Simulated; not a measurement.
# H6N2OSi: molecular dynamics, part 2 of 2

Purpose: to follow the molecule's vibrations and see whether its bonds hold. The start is relaxed first. Runs: 100 steps of 0.5 fs at constant energy, with velocities drawn for 700 K; 40 steps of 2 fs under a Nosé-Hoover thermostat at 1500 K. SMILES of the start: N[SiH](N)O.

RKS BHLYP/STO-3G. The steps go on from the part before.

## 8. The trajectory

The trajectory, every 3 steps (energies from step 0):

| time (fs) | T (K) | potential energy change (meV/atom) | conserved energy change (meV/atom) |
| --- | --- | --- | --- |
| 0.0 | 1500 | 0.0 | 0.00 |
| 6.0 | 950 | 98.2 | 41.28 |
| 12.0 | 1218 | 123.6 | 94.15 |
| 18.0 | 1443 | 297.5 | 290.74 |
| 24.0 | 484 | 824.1 | 717.72 |
| 30.0 | 4389 | 424.6 | 721.61 |
| 36.0 | 23368 | 852.7 | 3123.32 |
| 42.0 | 17444 | 1294.5 | 3104.49 |
| 48.0 | 21492 | 1519.2 | 4030.19 |
| 54.0 | 14466 | 1889.5 | 4027.35 |
| 60.0 | 12011 | 1882.9 | 4024.83 |
| 66.0 | 10195 | 1897.0 | 4027.00 |
| 72.0 | 8674 | 1924.6 | 4025.18 |
| 78.0 | 7654 | 1926.0 | 4025.76 |
| 80.0 | 7409 | 1919.3 | 4026.16 |

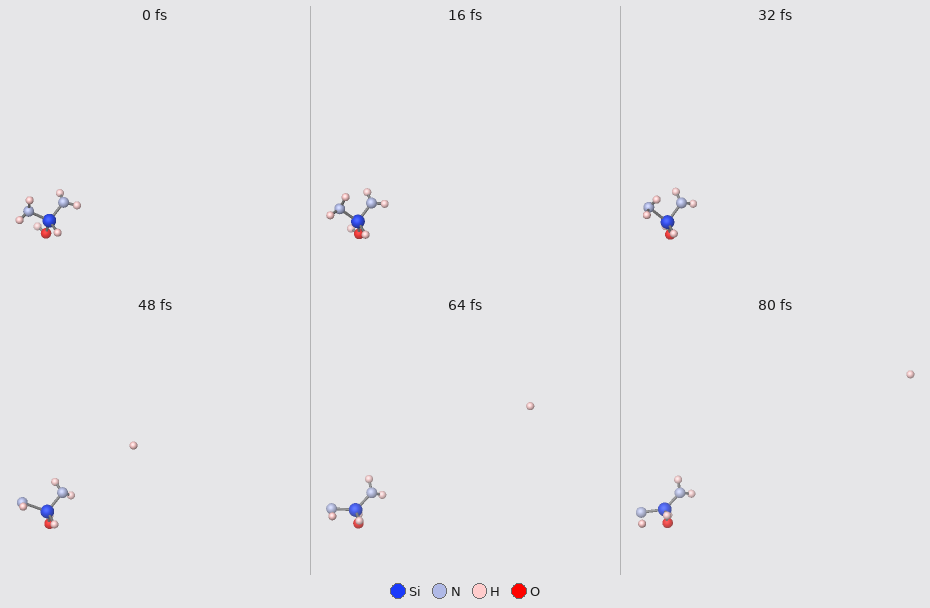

The system at six times, viewed from a free direction. Sticks join atoms within a bonding distance in each frame.

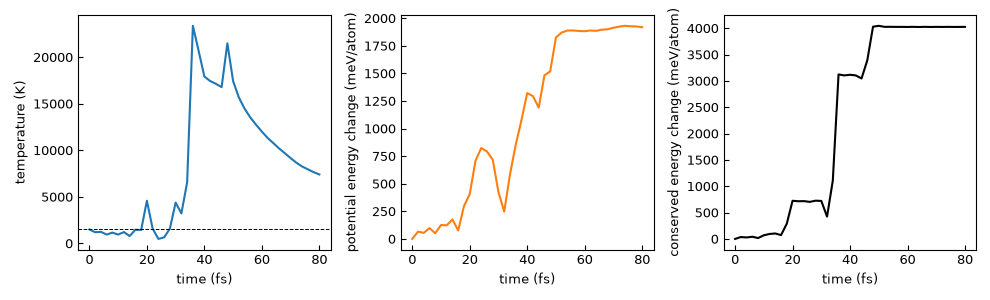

Traces against time; each panel has its own scale. The dashed line is the set temperature.

Bonds that form or break, judged by distance (formed within 1.15 times the sum of covalent radii and held on average over 12 fs, broken when stretched by half; pairs already stretched at the start don't count as bonds):

| time (fs) | bond | event |
| --- | --- | --- |
| 22.0 | N8–H9 | breaks |
| 48.0 | N8–H10 | breaks |

## 9. Positions and forces

Positions (Å) and forces (eV/Å):

```xyz
10
time_fs=10.0 T=952 dE=1.2588
Si   -0.075   -0.045   -0.050   -0.843   -3.177   -1.285
N    -0.052   -0.234    1.603   -2.799   -0.962    2.447
H    -1.015   -0.237    2.045    1.318   -0.244   -0.603
H     0.514    0.286    2.237    1.369    1.015    0.715
H     1.212   -0.172   -0.540    1.505    0.280   -0.545
O    -0.579    1.432   -0.521   -2.788    1.467   -1.001
H    -1.614    1.492   -0.493    1.931   -0.200    0.055
N    -0.986   -1.540   -0.431   -1.373    9.532   -5.220
H    -0.832   -2.108    0.244    1.452   -6.861    7.379
H    -0.960   -1.978   -1.315    0.229   -0.850   -1.941
10
time_fs=20.0 T=4586 dE=4.0647
Si   -0.097   -0.085   -0.140   -0.804    1.977    3.181
N    -0.124   -0.256    1.612    4.202    1.669   -1.065
H    -1.005   -0.425    2.050   -1.161    0.196    1.104
H     0.580    0.355    2.143   -2.153   -1.106   -0.426
H     1.183    0.008   -0.646    1.682   -0.379   -0.560
O    -0.538    1.569   -0.471    2.178   -2.268   -0.706
H    -1.492    1.684   -0.387   -2.592    0.189    0.375
N    -0.966   -1.571   -0.363   -0.508   -3.704    6.182
H    -0.583   -2.506    0.804   -1.700    4.896   -5.690
H    -0.697   -2.155   -1.122    0.855   -1.471   -2.396
10
time_fs=30.0 T=4389 dE=4.2465
Si   -0.096   -0.076   -0.165   -0.577    1.548    3.064
N    -0.113   -0.258    1.603   -0.029    0.412    0.981
H    -1.019   -0.446    2.096    0.245   -0.330   -1.272
H     0.256    0.483    2.214    0.760    0.560   -0.357
H     1.225   -0.102   -0.692    0.338   -0.149   -0.144
O    -0.514    1.617   -0.454   -0.932   -2.154   -0.145
H    -1.484    1.733   -0.143    0.827   -0.202   -0.224
N    -1.022   -1.643   -0.357    3.979   -5.194    2.244
H    -0.461   -2.458    0.879   -2.528    4.109   -5.292
H    -0.310   -2.218   -1.033   -2.083    1.399    1.144
10
time_fs=40.0 T=17920 dE=13.2207
Si   -0.103   -0.034   -0.129    0.713   -4.633   -1.567
N    -0.059   -0.235    1.619   -1.500   -2.252   -0.469
H    -1.089   -0.519    1.720    1.298    0.502    1.426
H     0.088    0.654    2.096   -0.323    1.130    0.757
H     1.228   -0.303   -0.676   -0.662    0.717    0.126
O    -0.506    1.548   -0.455   -2.224    0.975    0.613
H    -1.378    1.713    0.097    1.564   -0.115   -1.164
N    -1.190   -1.706   -0.604    6.510    0.440   -2.368
H     1.090   -1.714    3.574   -0.295    0.301   -0.506
H    -0.073   -2.365   -1.284   -5.080    2.936    3.153
10
time_fs=50.0 T=17427 dE=18.2603
Si   -0.130   -0.113   -0.139    0.086   -1.044   -0.595
N    -0.049   -0.256    1.669   -0.048    0.663   -0.841
H    -0.956   -0.545    2.070   -0.500   -0.643   -0.040
H    -0.023    0.738    2.011    0.474   -0.247   -0.104
H     1.258   -0.123   -0.710   -1.495   -0.518    0.487
O    -0.531    1.494   -0.467    1.654   -0.873   -1.685
H    -1.236    1.790    0.118   -1.974    0.591    1.470
N    -1.341   -1.478   -0.950    3.399    0.579    0.681
H     3.604   -1.213    8.181   -0.013   -0.004   -0.030
H     0.320   -3.001   -1.570   -1.584    1.495    0.655
10
time_fs=60.0 T=12011 dE=18.8286
Si   -0.186   -0.218   -0.145    0.703    1.881    0.454
N    -0.074   -0.269    1.651    1.073    1.100   -1.911
H    -0.715   -0.738    2.276   -0.910   -0.617    0.205
H     0.099    0.693    2.030   -0.138   -0.805   -0.226
H     1.148   -0.391   -0.799   -1.257   -0.255    0.768
O    -0.558    1.450   -0.493   -0.338   -0.574    0.748
H    -1.296    1.715    0.166    0.630   -0.353   -0.559
N    -1.443   -1.098   -1.133    0.237   -0.376    0.521
H     5.742   -0.785   12.098   -0.004   -0.004   -0.014
H     1.755   -4.314   -2.286    0.004    0.003    0.014
10
time_fs=70.0 T=9164 dE=19.1409
Si   -0.245   -0.257   -0.130    1.188   -0.200   -1.205
N    -0.083   -0.289    1.559   -1.648   -2.508    0.965
H    -0.674   -0.974    2.107    1.087    1.324   -0.393
H     0.153    0.547    2.075   -0.104    0.539    0.502
H     0.915   -0.929   -0.686    0.062    0.601    0.054
O    -0.569    1.375   -0.505   -0.831    0.719    0.752
H    -1.333    1.570    0.168    1.123    0.000   -1.002
N    -1.513   -0.782   -1.256   -0.877   -0.474    0.326
H     7.592   -0.418   15.479   -0.002   -0.002   -0.009
H     2.993   -5.439   -2.889    0.002    0.002    0.009
10
time_fs=80.0 T=7409 dE=19.1932
Si   -0.272   -0.292   -0.150   -0.981   -0.767   -1.127
N    -0.132   -0.358    1.521   -0.138    0.941    1.914
H    -0.493   -1.073    2.129   -0.305   -0.916    0.264
H     0.084    0.466    2.110   -0.211   -0.283   -0.741
H     0.854   -0.990   -0.613    1.057    0.023   -0.750
O    -0.569    1.325   -0.525    1.673    0.049   -2.187
H    -1.263    1.625    0.079   -1.467    0.555    1.388
N    -1.619   -0.525   -1.338    0.372    0.399    1.238
H     9.247   -0.091   18.501   -0.001   -0.002   -0.006
H     4.103   -6.445   -3.421    0.001    0.002    0.006
```

On run 2: The temperature runs away to 23368 K: the integration has become unstable, and nothing after that is physical.

## 10. Results

The summary covers parts 1 to 2.

| quantity | value |
| --- | --- |
| relaxation of the start | 10 moves, 0.844 eV lower |
| run 1: length | 100 steps of 0.5 fs |
| run 1: temperature, first and last step | 700 and 381 K |
| run 1: temperature, second half | mean 298 K, from 141 to 482 K |
| run 1: potential energy, second half | +42 meV/atom from this run's first step |
| run 1: largest change of the total energy | 0.36 meV/atom |
| run 1: bonds formed or broken | 0 |
| run 2: length | 40 steps of 2 fs |
| run 2: temperature, first and last step | 1500 and 7409 K |
| run 2: temperature, second half | mean 12749 K, from 7409 to 21492 K |
| run 2: potential energy, second half | +1770 meV/atom from this run's first step |
| run 2: largest change of the conserved energy | 4046.41 meV/atom |
| run 2: bonds formed or broken | 2 |

Mean temperatures of the second halves: 298 K, none that means anything (unstable run). Bonds changed in run 2 (an artefact of the unstable or too long step). Averages from a run of 80 fs with 10 atoms are rough. The nuclei move classically, without zero-point motion, which matters most for hydrogen. The basis is very small, so the numbers are rough.

Wall-clock times with 10 atoms in the input: BHLYP/STO-3G relaxation, 15 s; BHLYP/STO-3G dynamics (2 runs), 55 s to 1.9 min each. They ran on one thread of Intel Xeon Platinum 8488C (Sapphire Rapids). Launch command: `dft run input.yaml --threads 1 --pin off --max-ram 2048MiB --backend cpu --events-out ev --progress --plain --runs-dir out`. Each time covers all that its run computed. The hosts were shared, so the times are rough. The program was a development build.
